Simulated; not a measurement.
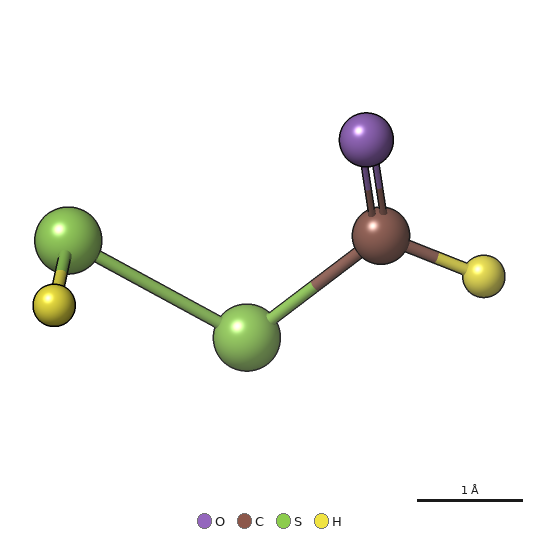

The picture shows the input geometry.

Input:

```yaml
crystal:
  periodic: [false, false, false]
  atoms:
    - {symbol: O, position_ang: [0.734368, -0.687219, 1.252423]}
    - {symbol: C, position_ang: [0.962796, -0.575008, 0.089934]}
    - {symbol: S, position_ang: [0.076182, 0.424625, -1.086675]}
    - {symbol: S, position_ang: [-1.279436, 1.415385, 0.062551]}
    - {symbol: H, position_ang: [1.780546, -1.106620, -0.436225]}
    - {symbol: H, position_ang: [-2.232356, 0.464837, 0.071692]}
basis:
  gaussian: {orbitals: "6-31G*"}
magnetization: {spin_polarized: true, initial_magnetization: 0}
hamiltonian: {xc: {name: r2SCAN}, dispersion: d3bj}
md: {timestep: 0.5 fs, n_steps: 30, ensemble: nvt_nose_hoover, temperature: 500, initial_velocities: maxwell_boltzmann, seed: 230}
```

It was started with:

```sh
dft run in.yaml --threads 2 --pin off --events-out ev --progress --plain --max-ram 4352MiB
```

What the program printed (its end):

```
mean field -24782.68931916 eV, -910.7470341690 hartree, gradient 1.2e-5 eV, S^2 0.000000; 1 other end points of the search recorded, 0 dependent functions left out
the calculation of the forces begins
reference -24782.68932669 eV, -910.7470344457 hartree; 24, 24 occupied and 48, 48 virtual orbitals, 810 factors
md step    30: t =    15.00 fs  T =   229.2 K  F+E_penalty+E_count = -24782.72814524 eV  E_kin = 0.118527 eV  conserved = -24782.61047798 eV  (33 SCF iters)
Total energy: -24782.72815277 eV, -910.7484612777 hartree
Atom 0 at     0.741320    -0.654423     1.285310 Å, force    -0.718442     0.033798     2.331194 eV/Å
Atom 1 at     0.945335    -0.659120     0.131653 Å, force    -0.293899     1.211712    -2.188072 eV/Å
Atom 2 at     0.086852     0.467227    -1.142142 Å, force     0.205787    -0.890419     0.666088 eV/Å
Atom 3 at    -1.284609     1.396947     0.075710 Å, force    -0.533060    -0.202723     0.300974 eV/Å
Atom 4 at     1.661552    -1.297949    -0.346694 Å, force     0.749210    -0.629897    -0.798995 eV/Å
Atom 5 at    -2.190464     0.369342     0.308692 Å, force     0.590404     0.477528    -0.311189 eV/Å
Dipole moment:     0.015995    -0.310191    -0.178937 e Å
```

Self-consistency was reached.

Cost: the run behind this (6 atoms in its input) took 1.8 min of wall time on 2 threads of Arm Neoverse V2. The host was shared with other jobs. The program was a development build.
